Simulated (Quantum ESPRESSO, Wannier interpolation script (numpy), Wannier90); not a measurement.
# 1T MoBrI monolayer: anomalous Hall and Nernst conductivities from Wannier functions, part 2 of 3

Wanted: a Wannier model of 1T MoBrI monolayer with spin–orbit coupling, checked against the run, and its Hall response.

Quantum ESPRESSO and Wannier90; PBE, plane waves, spinors with spin–orbit coupling; Wannier interpolation.

So far. Step 3 (Relaxation): Over 11 geometries the lattice constant goes from 3.861 to 3.872 Å and the thickness between the outer atoms from 3.16 to 3.15 Å; the total force ends at 0.012 eV/Å. Step 4 (SCF on spinors): The run ends ferromagnetic, in the typed pattern.

## 8. Wannier90

Level of this step: PBE plane-wave DFT on spinors with spin-orbit coupling, PseudoDojo norm-conserving fully relativistic potentials; Wannier functions (Wannier90).

The subspace is chosen for smoothness across the zone with the frozen states kept; with no localisation steps the functions are the projections of the trial orbitals on that subspace.

w.win

```
num_wann = 28
num_bands = 94
exclude_bands = 1-8
dis_win_max = 17.79
dis_froz_max = 4.34
dis_num_iter = 100
dis_conv_tol = 1e-7
dis_mix_ratio = 0.8
num_iter = 0
conv_tol = 1e-6
conv_window = 4
num_print_cycles = 50
guiding_centres = true
spinors = true
spn_formatted = true
write_u_matrices = true
begin projections
f=0.000000,0.000000,0.503035:s;d
f=0.333333,0.666667,0.595392:s;p
f=0.666667,0.333333,0.401572:s;p
end projections
begin unit_cell_cart
ang
 3.87219146 0.00000000 0.00000000
 -1.93609573 3.35341617 0.00000000
 0.00000000 0.00000000 16.26000000
end unit_cell_cart
begin atoms_frac
Mo 0.00000000 0.00000000 0.50303527
Br 0.33333333 0.66666667 0.59539228
I 0.66666667 0.33333333 0.40157246
end atoms_frac
mp_grid = 4 4 1
begin kpoints
 0.0000000000 0.0000000000 0.0000000000
 0.0000000000 0.2500000000 0.0000000000
 0.0000000000 0.5000000000 0.0000000000
 ... (the rest of the uniform mesh)
end kpoints
```

Run with:

```
$ OMP_NUM_THREADS=1 mpirun -n 4 wannier90.x w > wannier90.out
```

What it wrote:

```text
[excerpt: banners, tables of k-points and intermediate centres left out]
                                    SYSTEM
                                    ------
                              Lattice Vectors (Ang)
                    a_1     3.872191   0.000000   0.000000
                    a_2    -1.936096   3.353416   0.000000
                    a_3     0.000000   0.000000  16.260000
                   Unit Cell Volume:     211.13723  (Ang^3)
                        Reciprocal-Space Vectors (Ang^-1)
                    b_1     1.622643   0.936834  -0.000000
                    b_2     0.000000   1.873667   0.000000
                    b_3     0.000000  -0.000000   0.386420
 *----------------------------------------------------------------------------*
 |   Site       Fractional Coordinate          Cartesian Coordinate (Ang)     |
 +----------------------------------------------------------------------------+
 | mo   1   0.00000   0.00000   0.50304   |    0.00000   0.00000   8.17935    |
 | br   1   0.33333   0.66667   0.59539   |   -0.00000   2.23561   9.68108    |
 | i    1   0.66667   0.33333   0.40157   |    1.93610   1.11781   6.52957    |
 *----------------------------------------------------------------------------*
                                ------------
[... cut ...]
  WF centre and spread   10  (  0.000000, -0.002331,  8.152373 )     1.74758982
  WF centre and spread   11  ( -0.000000, -0.007108,  8.159688 )     1.43914974
  WF centre and spread   12  ( -0.000000,  0.002376,  8.152374 )     1.74758908
  WF centre and spread   13  ( -0.000017,  2.235621,  9.673273 )     0.97919653
  WF centre and spread   14  ( -0.000017,  2.235621,  9.669938 )     1.01383503
  WF centre and spread   15  ( -0.000000,  2.235611,  9.682005 )     1.74472486
  WF centre and spread   16  ( -0.000000,  2.235611,  9.678563 )     1.74517723
  WF centre and spread   17  (  0.000017,  2.246425,  9.631022 )     1.75976580
  WF centre and spread   18  (  0.000017,  2.268968,  9.628391 )     1.75148794
  WF centre and spread   19  ( -0.000000,  2.224272,  9.631022 )     1.75978011
  WF centre and spread   20  ( -0.000001,  2.200676,  9.628391 )     1.75153730
  WF centre and spread   21  (  1.936113,  1.117795,  6.539709 )     1.34298774
  WF centre and spread   22  (  1.936113,  1.117795,  6.535433 )     1.30537015
  WF centre and spread   23  (  1.936099,  1.117804,  6.527874 )     2.24295314
  WF centre and spread   24  (  1.936097,  1.117805,  6.508846 )     2.26088352
  WF centre and spread   25  (  1.936079,  1.163526,  6.446939 )     2.01435027
  WF centre and spread   26  (  1.936082,  1.223759,  6.468993 )     1.87876548
  WF centre and spread   27  (  1.936097,  1.069985,  6.446947 )     2.01438718
  WF centre and spread   28  (  1.936098,  1.007452,  6.468994 )     1.87892416
  Sum of centres and spreads ( 15.488770, 26.818334,225.372954 )    51.69572387
         Spreads (Ang^2)       Omega I      =    38.702164175
        ================       Omega D      =     0.302305143
                               Omega OD     =    12.691254573
    Final Spread (Ang^2)       Omega Total  =    51.695723891
 Writing checkpoint file w.chk... done
 *---------------------------------------------------------------------------*
 |                               PLOTTING                                    |
 *---------------------------------------------------------------------------*
 *===========================================================================*
 *===========================================================================*
 All done: wannier90 exiting
```

Wannier90's subspace iteration was stopped at its cap, which is common practice; the check of the interpolation is the first test of the model.

Read from the output:

| Quantity | Value |
| --- | --- |
| gauge-invariant spread | 38.70 Å² |
| diagonal spread | 0.3023 Å² |
| off-diagonal spread | 12.69 Å² |
| total spread | 51.70 Å² |

## 9. Check of the interpolation

Before any sum the model is held against the path.

w.win

```
(the same file with)
geninterp = true
```

Run with:

```
$ OMP_NUM_THREADS=1 postw90.x w > geninterp.out
```

What it wrote:

```text
[excerpt: banners, tables of k-points and intermediate centres left out]
                                    SYSTEM
                                    ------
                              Lattice Vectors (Ang)
                    a_1     3.872191   0.000000   0.000000
                    a_2    -1.936096   3.353416   0.000000
                    a_3     0.000000   0.000000  16.260000
                   Unit Cell Volume:     211.13723  (Ang^3)
                        Reciprocal-Space Vectors (Ang^-1)
                    b_1     1.622643   0.936834  -0.000000
                    b_2     0.000000   1.873667   0.000000
                    b_3     0.000000  -0.000000   0.386420
 *----------------------------------------------------------------------------*
 |   Site       Fractional Coordinate          Cartesian Coordinate (Ang)     |
 +----------------------------------------------------------------------------+
 | mo   1   0.00000   0.00000   0.50304   |    0.00000   0.00000   8.17935    |
 | br   1   0.33333   0.66667   0.59539   |   -0.00000   2.23561   9.68108    |
 | i    1   0.66667   0.33333   0.40157   |    1.93610   1.11781   6.52957    |
 *----------------------------------------------------------------------------*
 *-------------------------------- POSTW90 -----------------------------------*
 |  Number of Wannier Functions               :                28             |
 |  Number of electrons per state             :                 1             |
 |  Scissor shift applied to conduction bands :             0.000             |
 |  Number of valence bands                   :       not defined             |
 |  Fermi energy (eV)                         :             0.000             |
 |  Output verbosity (1=low, 5=high)          :                 1             |
[... cut ...]
 *----------------------------------------------------------------------------*
 *----------------------------------------------------------------------------*
 *------------------------Generic Band Interpolation--------------------------*
 |  Compute Properties at given k-points      :                 T             |
 |  Calculate band gradients                  :                 F             |
 |  Write data into a single file             :                 T             |
 *----------------------------------------------------------------------------*
 *---------------------------------- K-MESH ----------------------------------*
 +----------------------------------------------------------------------------+
 |                    Distance to Nearest-Neighbour Shells                    |
 |                    ------------------------------------                    |
 |          Shell             Distance (Ang^-1)          Multiplicity         |
 |          -----             -----------------          ------------         |
 +----------------------------------------------------------------------------+
 | The b-vectors are chosen automatically                                     |
 | The following shells are used:                       1,  2                 |
 +----------------------------------------------------------------------------+
 |                        Shell   # Nearest-Neighbours                        |
 |                        -----   --------------------                        |
 |                          1               2                                 |
 |                          2               6                                 |
 +----------------------------------------------------------------------------+
 | Completeness relation is fully satisfied [Eq. (B1), PRB 56, 12847 (1997)]  |
 +----------------------------------------------------------------------------+
 |                  b_k Vectors (Ang^-1) and Weights (Ang^2)                  |
 |                  ----------------------------------------                  |
 |            No.         b_k(x)      b_k(y)      b_k(z)        w_b           |
 |            ---        --------------------------------     --------        |
 +----------------------------------------------------------------------------+
 |                           b_k Directions (Ang^-1)                          |
 |                           -----------------------                          |
 |            No.           x           y           z                         |
 |            ---        --------------------------------                     |
 +----------------------------------------------------------------------------+
 Reading restart information from file w.chk :
 written on   at 00:56:48 ... done
 *---------------------------------------------------------------------------*
 |                      Generic Band Interpolation routines                  |
 *---------------------------------------------------------------------------*
 |                                All done.                                  |
 *---------------------------------------------------------------------------*
 *===========================================================================*
 *===========================================================================*
 All done: postw90 exiting
```

Wannier model against the run's bands. The electronic bands at the labelled points (eV, zero at the Fermi level; # counts the bands kept):

```
point    #12    #13    #14    #15    #16   #17   #18   #19
    Γ  -1.59  -1.59  -1.20  -0.33  -0.32  0.03  1.05  1.32
    M  -2.02  -0.94  -0.76  -0.51   0.87  1.11  1.33  1.68
    K  -1.16  -0.77  -0.76   0.31   0.50  0.77  0.78  1.40
    Γ  -1.59  -1.59  -1.20  -0.33  -0.32  0.03  1.05  1.32
```

The same for DFT:

```
point    #12    #13    #14    #15    #16   #17   #18   #19
    Γ  -1.59  -1.59  -1.20  -0.33  -0.32  0.03  1.05  1.32
    M  -2.02  -0.94  -0.76  -0.51   0.87  1.11  1.33  1.68
    K  -1.13  -0.76  -0.75   0.36   0.51  0.79  0.79  1.41
    Γ  -1.59  -1.59  -1.20  -0.33  -0.32  0.03  1.05  1.32
```

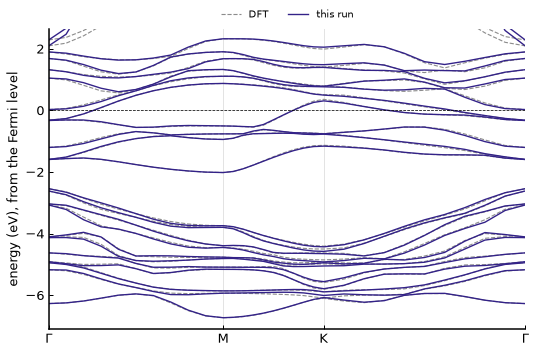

Electronic bands along the path; dashed: DFT.

This step gave:

```yaml
miss_along_the_path_near_the_fermi_energy_r_m_s: 0.0244 eV
miss_along_the_path_near_the_fermi_energy_largest: 0.1098 eV
```

(Part 2 of 3 ends here.)

[Logs and program files are shortened in this print: banners, set-up blocks, solver, clock and traceback lines can be left out without a mark of their own.]

[Logs are printed without paths, hosts, clocks, repeated set-up lines and the standing remarks that a program may print on its own settings, such as how far it seeks lower states.]

[Hosts, paths, dates, database ids (printed as entryN), source tags and the programs' standing remarks are cut or masked in the printed files.]

[Where a cell is said to come from a database of computed structures, the database is the Materials Project.]

[Lattice constants of own cells that a recipe calls measured were typed without a cited source.]

[This study's Quantum ESPRESSO runs used version 7.5.]
